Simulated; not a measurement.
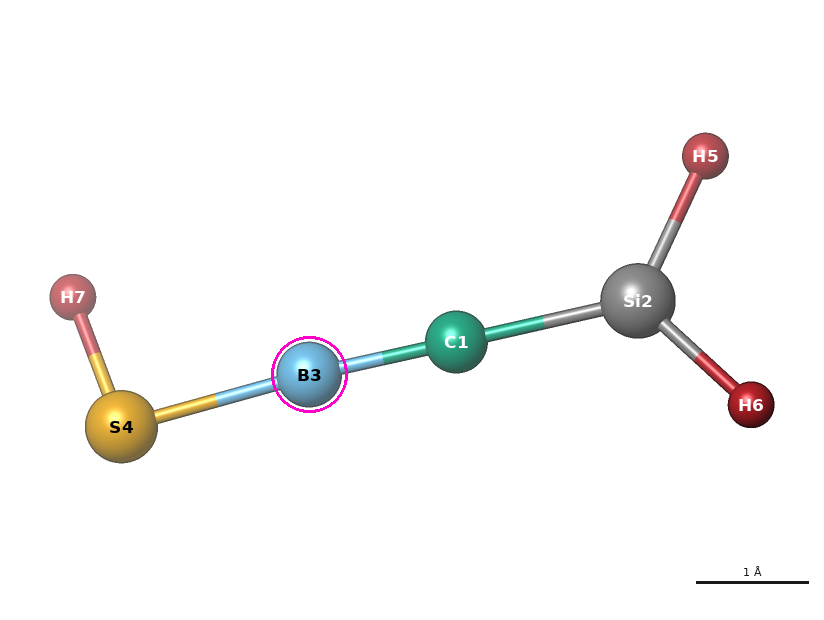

Orthographic view. Depth is shown by fading: the farther an atom, the more it takes the colour of the background. The computed structure is the end point of a PBE0-D4/def2-TZVP optimisation. No frequency run is at hand to confirm it as a minimum.

**Name the neighbours of the circled atom.**

The circled atom is B3; it is bonded to C1, S4.

**What is the shortest path along bonds from the circled atom to H5?**

B3–C1–Si2–H5, 3 bonds; through space the two are 4.05 Å apart.

**Which two atoms are farthest apart in space?**

H6 and H7, 6.33 Å.

**Which atom is farthest from the viewer?**

H7, 0.7 Å behind the mean position.

The PBE0-D4/def2-TZVP run behind this (7 atoms in its input) took 62 s (wall time) on 2 threads of Intel Xeon Platinum 8488C. The host was shared, so the time is rough. The program was a development build.
